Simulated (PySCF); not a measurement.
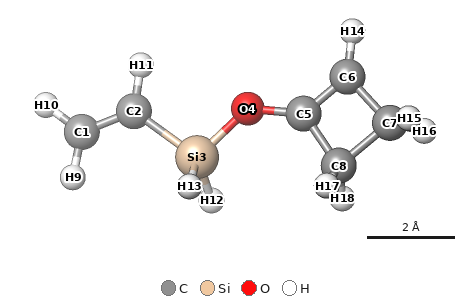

The input geometry (ball-and-stick view, seen at a tilt; atoms are numbered from 1 in the order of the input). Bond lengths as drawn: C–C 1.32 to 1.55 Å, C–H 1.07 to 1.09 Å, C–O 1.33 Å, C–Si 1.87 Å, H–Si 1.47 Å and O–Si 1.63 Å.

## C6H10OSi: NMR shielding calculation

- system: C6H10OSi
- method: GIAO PBE0/def2-SVP NMR shielding, non-relativistic, gas phase (PySCF 2.14.0)

The geometry comes from this level: GFN2-xTB. It belongs to a series of runs on one base structure; here: PBE0/def2-SVP; guess vsap. Figures and captions count atoms from 1; the log counts them from 0 in places.

## Input file
```
{"job": {"kind": "nmr", "xc": "PBE0", "basis": "def2-SVP", "pop": false, "scf": {"guess": "vsap"}}, "charge": 0, "multiplicity": 1}
C      4.069848     0.162896    -0.172209
C      2.829807    -0.082820     0.215996
Si     1.319139     0.327507    -0.814984
O      0.126133    -0.233919     0.147882
C     -1.196315    -0.250562    -0.018303
C     -2.219225    -0.715816     0.699258
C     -3.245300    -0.260895    -0.309005
C     -2.050890     0.279448    -1.137610
H      4.280751     0.622870    -1.123945
H      4.930959    -0.079354     0.431828
H      2.671706    -0.548115     1.181697
H      1.301469    -0.360433    -2.111541
H      1.158744     1.767256    -1.052271
H     -2.316343    -1.225187     1.638386
H     -3.936890     0.503118     0.042803
H     -3.807340    -1.058913    -0.791853
H     -2.025767     1.360240    -1.264723
H     -1.899244    -0.201002    -2.102580
```

The first line tells a small driver script what to run in PySCF; the rest is the geometry in Å.

Run on 1 CPU thread, shared host.

Run as:
```bash
OMP_NUM_THREADS=1 python <driver script> task.json out
```

## Output
```
final grid: 144104 points
cycle   1  E = -595.4883492652  dE =  1.439e+00  |g| = 3.343e+00  |ddm| = 1.771e+01
cycle   2  E = -584.3499791744  dE =  1.114e+01  |g| = 6.248e+00  |ddm| = 1.839e+01
cycle   3  E = -596.1203753376  dE = -1.177e+01  |g| = 2.221e+00  |ddm| = 7.774e+00
cycle   4  E = -597.8331314963  dE = -1.713e+00  |g| = 1.474e+00  |ddm| = 3.617e+00
cycle   5  E = -598.4866097644  dE = -6.535e-01  |g| = 3.377e-01  |ddm| = 1.812e+00
cycle   6  E = -598.4986467365  dE = -1.204e-02  |g| = 2.553e-01  |ddm| = 6.121e-01
cycle   7  E = -598.5161654725  dE = -1.752e-02  |g| = 5.847e-02  |ddm| = 3.500e-01
cycle   8  E = -598.5169839083  dE = -8.184e-04  |g| = 2.718e-02  |ddm| = 7.063e-02
cycle   9  E = -598.5171694480  dE = -1.855e-04  |g| = 1.288e-02  |ddm| = 3.432e-02
cycle  10  E = -598.5172124531  dE = -4.301e-05  |g| = 2.037e-03  |ddm| = 1.996e-02
cycle  11  E = -598.5172133006  dE = -8.475e-07  |g| = 1.166e-03  |ddm| = 3.291e-03
cycle  12  E = -598.5172136221  dE = -3.214e-07  |g| = 2.566e-04  |ddm| = 1.156e-03
cycle  13  E = -598.5172136379  dE = -1.582e-08  |g| = 8.996e-05  |ddm| = 3.855e-04
cycle  14  E = -598.5172136398  dE = -1.882e-09  |g| = 1.067e-05  |ddm| = 9.619e-05
cycle  15  E = -598.5172136398  dE = -2.694e-11  |g| = 4.427e-06  |ddm| = 2.201e-05
converged SCF energy = -598.5172136398

GIAO shielding tensors (ppm)
atom      isotropic    diamagn.    paramagn.     s11        s22        s33       span
  0 C       61.259     249.311    -188.053    -60.527     60.762    183.541    244.069
  1 C       62.842     257.534    -194.691    -46.741     60.761    174.507    221.248
  2 Si     441.219     884.590    -443.370    402.344    418.394    502.919    100.574
  3 O      235.360     395.480    -160.120    146.790    269.481    289.810    143.020
  4 C       51.757     247.598    -195.841    -41.500     76.804    119.966    161.466
  5 C       94.864     249.076    -154.212     15.731    120.233    148.628    132.897
  6 C      178.193     262.837     -84.644    160.856    179.262    194.460     33.603
  7 C      166.069     256.723     -90.654    151.173    165.823    181.212     30.040
  8 H       25.910      30.616      -4.706     21.956     25.429     30.344      8.388
  9 H       25.402      27.566      -2.164     21.912     25.243     29.050      7.137
 10 H       25.371      32.439      -7.068     22.645     24.733     28.733      6.088
 11 H       26.456      32.088      -5.631     22.868     26.033     30.468      7.600
 12 H       26.448      32.357      -5.909     22.858     26.039     30.447      7.589
 13 H       27.261      35.119      -7.858     24.776     25.199     31.807      7.031
 14 H       29.976      29.668       0.308     26.106     27.635     36.187     10.082
 15 H       29.974      29.158       0.816     26.095     27.656     36.171     10.076
 16 H       29.362      32.289      -2.927     25.809     28.307     33.968      8.159
 17 H       29.371      31.682      -2.311     25.799     28.330     33.985      8.186
```

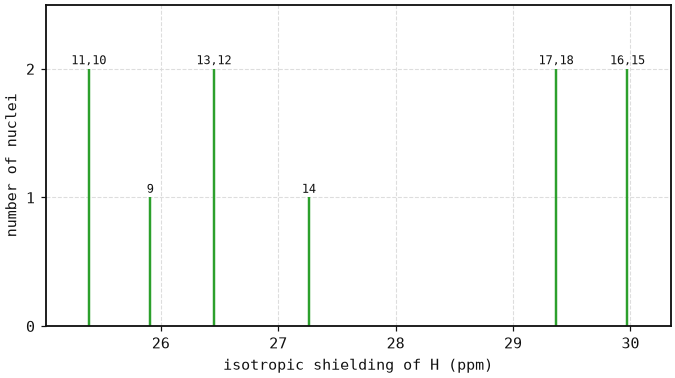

Isotropic shieldings of the hydrogen nuclei in this fixed geometry, labelled by atom number; shielding grows to the right, so chemical shift grows to the left. The least shielded is H11 (25.4 ppm), the most shielded H15 (30.0 ppm).

## Key numbers

- outcome: converged
- total energy: −598.517214 hartree
- HOMO: −6.35 eV
- LUMO: −0.41 eV
- dipole moment: 1.07 D
- isotropic shielding, C: 51.8 to 178.2 ppm
- isotropic shielding, Si: 441.2 ppm
- isotropic shielding, O: 235.4 ppm
- isotropic shielding, H: 25.4 to 30.0 ppm
- wall time: 24 s
- peak memory: 0.75 GiB

Settings chosen away from the usual ones: PBE0/def2-SVP; guess vsap.

Hardware used: one thread of Arm Neoverse V1. The machine was shared with other jobs.
